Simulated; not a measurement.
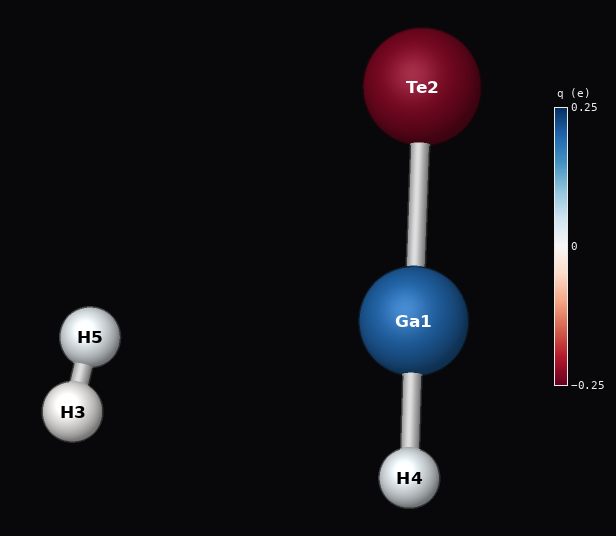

Atoms are coloured by their Mulliken charges. Computed geometry: PBE0-D4/def2-TZVP optimisation. No frequency run is at hand to confirm it as a minimum. Properties computed with RKS PBE0-D4/def2-TZVP, core potentials on Te.

Q: Which atom carries the highest charge (most positive or least negative)?

A: Ga1 (0.20 e).

Q: And the lowest?

A: Te2 (−0.23 e).

List the Mulliken charges.

| atom | value (e) |
| --- | --- |
| Ga1 | 0.20 |
| Te2 | −0.23 |
| H3 | 0.00 |
| H4 | 0.02 |
| H5 | 0.02 |

Mulliken values depend strongly on the basis set and can even reverse the polarity of a bond.

Run time: the PBE0-D4/def2-TZVP run behind this (5 atoms in its input) took 16 s of wall time on 2 threads of Arm Neoverse V2. The host was shared with other jobs. The program was a development build.
